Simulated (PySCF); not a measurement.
## YbH₂OF₃: a changed input and its effect

System: YbH₂OF₃ (Yb(F)3(H2O)-), charge −1.
Method of run A: RKS PBE0, Yb lcecp-0-SVP with ECP60, F def2-SVP, O def2-SVP, H def2-SVP; non-relativistic Hamiltonian with a scalar-relativistic core potential; density fitting (PySCF 2.14.0).

Text and figures count atoms from 1; the logs count them from 0 in places.

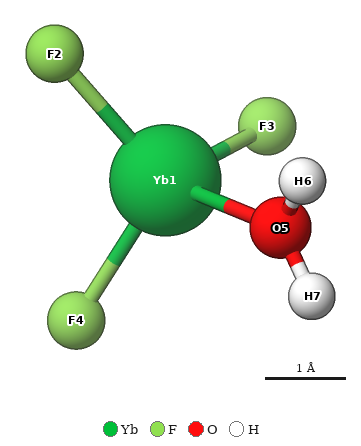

**Figure 1.** The structure as given in the input (ball-and-stick view, seen at a tilt; atoms are numbered from 1 in the order of the input). Sticks mark near contacts. Bond lengths as drawn: F–Yb 2.18 Å, H–O 0.97 Å and O–Yb 2.56 Å.

The input, run A:
```python
mol = gto.M(atom='''
Yb     0.00000     0.00000     0.00000
F      1.25990     1.25990     1.25990
F     -1.25990    -1.25990     1.25990
F      1.25990    -1.25990    -1.25990
O     -1.47660     1.47660    -1.47660
H     -1.81720     2.36170    -1.27270
H     -1.81720     1.27270    -2.36170''',
    basis={'Yb': 'lcecp-0-SVP', 'F': 'def2-SVP', 'O': 'def2-SVP', 'H': 'def2-SVP'},
    ecp={'Yb': 'lcecp-0-SVP'},
    charge=-1, spin=0)
mf = dft.RKS(mol, xc='PBE0')
mf.grids.atom_grid = (50, 194)  # f atoms: at least (60, 302), unpruned
mf = mf.density_fit()  # Yb AutoAux, F def2-universal-JKFIT, O def2-universal-JKFIT, H def2-universal-JKFIT
mf.conv_tol = 1e-08; mf.max_cycle = 55
mf.kernel(dm0)
```

The script is an equivalent of the set-up of the self-consistent field. The run itself was carried out by a driver, which started from the orbitals of the step before it where there was one and computed the further properties.

Launched with:
```bash
OMP_NUM_THREADS=2 python <driver script>
```

Hardware: 2 threads of Arm Neoverse V1, 24 GiB of memory available, shared host.

Output (run A):
```
init E= -423.979279580643
  HOMO = 0.0355165622177907  LUMO = 0.149773331490625  gap/eV = 3.10909
cycle= 1 E= -407.078469227023  delta_E= 16.9  |g|= 2.89  |ddm|= 3.67
  HOMO = -0.470546219054852  LUMO = -0.00266946204852303  gap/eV = 12.73158
cycle= 2 E= -406.408779536707  delta_E= 0.67  |g|= 3.49  |ddm|= 3.88
  HOMO = -0.104483463526534  LUMO = 0.0809246636272363  gap/eV = 5.04521
cycle= 3 E= -408.504697714388  delta_E= -2.1  |g|= 0.142  |ddm|= 2.08
  HOMO = -0.0960874987865625  LUMO = 0.0959749597583617  gap/eV = 5.22629
cycle= 4 E= -408.508681636351  delta_E= -0.00398  |g|= 0.0655  |ddm|= 0.195
  HOMO = -0.099828408822132  LUMO = 0.0993155619453603  gap/eV = 5.41898
cycle= 5 E= -408.509285353155  delta_E= -0.000604  |g|= 0.032  |ddm|= 0.0622
  HOMO = -0.0984038030872701  LUMO = 0.0984210283457472  gap/eV = 5.35588
cycle= 6 E= -408.509465904835  delta_E= -0.000181  |g|= 0.00244  |ddm|= 0.0202
  HOMO = -0.098568484222697  LUMO = 0.0984329435066122  gap/eV = 5.36068
cycle= 7 E= -408.509466593672  delta_E= -6.89e-07  |g|= 0.00143  |ddm|= 0.00238
  HOMO = -0.0986440047869487  LUMO = 0.0984334406988445  gap/eV = 5.36275
cycle= 8 E= -408.509466936847  delta_E= -3.43e-07  |g|= 0.000222  |ddm|= 0.0011
  HOMO = -0.0986355752092063  LUMO = 0.0984227056205782  gap/eV = 5.36223
cycle= 9 E= -408.509466946174  delta_E= -9.33e-09  |g|= 1.89e-05  |ddm|= 0.000187
  HOMO = -0.0986320939054759  LUMO = 0.0984231125914725  gap/eV = 5.36215
Extra cycle  E= -408.509466946207  delta_E= -3.22e-11  |g|= 1.82e-05  |ddm|= 3.42e-05
converged SCF energy = -408.509466946207
```

For run B the input was changed thus:
```diff
-Yb     0.00000     0.00000     0.00000
-F      1.25990     1.25990     1.25990
-F     -1.25990    -1.25990     1.25990
-F      1.25990    -1.25990    -1.25990
-O     -1.47660     1.47660    -1.47660
-H     -1.81720     2.36170    -1.27270
-H     -1.81720     1.27270    -2.36170''',
+Yb     0.14278    -0.06511     0.06511
+F      1.17295     1.19688     1.47125
+F     -2.03474    -0.39001     0.39001
+F      1.17295    -1.47125    -1.19688
+O     -1.66866     1.37443    -1.37443
+H     -2.01251     1.47880    -0.46958
+H     -2.01251     0.46958    -1.47880''',
```

Predict how the results change.

With the same method and basis, run B lies 13.9 kcal/mol lower. The HOMO goes from −2.68 to −3.43 eV. The LUMO goes from 2.68 to 3.45 eV. The SCF takes 10 iterations against 9.

Output (run B):
```
init E= -423.968552981379
  HOMO = 0.0909426181521827  LUMO = 0.135975720080726  gap/eV = 1.22541
cycle= 1 E= -406.371023939002  delta_E= 17.6  |g|= 3.36  |ddm|= 4.11
  HOMO = -0.433142169855149  LUMO = -0.0985944199619482  gap/eV = 9.10351
cycle= 2 E= -405.756310748468  delta_E= 0.615  |g|= 3.96  |ddm|= 4.63
  HOMO = -0.106129324443829  LUMO = 0.0980411584094725  gap/eV = 5.55576
cycle= 3 E= -408.506148507336  delta_E= -2.75  |g|= 0.332  |ddm|= 2.37
  HOMO = -0.107588890515179  LUMO = 0.123518240266868  gap/eV = 6.28875
cycle= 4 E= -408.516444060386  delta_E= -0.0103  |g|= 0.296  |ddm|= 0.514
  HOMO = -0.125253315013825  LUMO = 0.125558886115208  gap/eV = 6.82495
cycle= 5 E= -408.53109447972  delta_E= -0.0147  |g|= 0.0536  |ddm|= 0.234
  HOMO = -0.125865212605279  LUMO = 0.126867416180744  gap/eV = 6.87721
cycle= 6 E= -408.531592268558  delta_E= -0.000498  |g|= 0.00432  |ddm|= 0.0417
  HOMO = -0.125974575480785  LUMO = 0.126964387970578  gap/eV = 6.88282
cycle= 7 E= -408.531595791705  delta_E= -3.52e-06  |g|= 0.000674  |ddm|= 0.00418
  HOMO = -0.125874177409431  LUMO = 0.126934040332142  gap/eV = 6.87926
cycle= 8 E= -408.531595845589  delta_E= -5.39e-08  |g|= 0.000567  |ddm|= 0.000994
  HOMO = -0.125925104269842  LUMO = 0.126934695932146  gap/eV = 6.88067
cycle= 9 E= -408.531595902449  delta_E= -5.69e-08  |g|= 8.19e-05  |ddm|= 0.000431
  HOMO = -0.12592143473105  LUMO = 0.126935440393591  gap/eV = 6.88059
cycle= 10 E= -408.531595903999  delta_E= -1.55e-09  |g|= 8.92e-06  |ddm|= 8.65e-05
  HOMO = -0.125922876685931  LUMO = 0.126935647394177  gap/eV = 6.88063
Extra cycle  E= -408.531595904005  delta_E= -6.14e-12  |g|= 1e-05  |ddm|= 1.72e-05
converged SCF energy = -408.531595904005
```

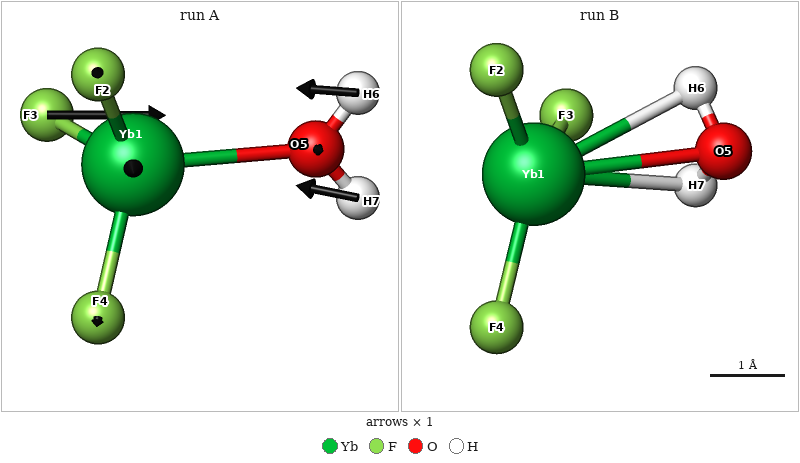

**Figure 2.** The two input geometries at one scale (ball-and-stick view, seen at a tilt). The black arrows on the first give the shifts of the atoms after the best rigid fit, at true length. The atom that moves furthest after the best rigid fit is F3 (1.63 Å). By element the largest moves are F 1.63 Å, H 0.91 Å, Yb 0.36 Å, O 0.13 Å. Among the contacts that change: Yb1–H6 3.240 → 2.705 Å, Yb1–O5 2.558 → 2.725 Å, Yb1–F3 2.182 → 2.225 Å, Yb1–F2 2.182 → 2.152 Å.

The two runs side by side:

| quantity | run A | run B |
| --- | --- | --- |
| outcome | converged | converged |
| total energy (hartree) | −408.509467 | −408.531596 |
| HOMO (eV) | −2.68 | −3.43 |
| LUMO (eV) | 2.68 | 3.45 |
| SCF iterations | 9 | 10 |
| basis functions | 97 | 97 |
| wall time (shared host) | 2.8 s | 3.7 s |
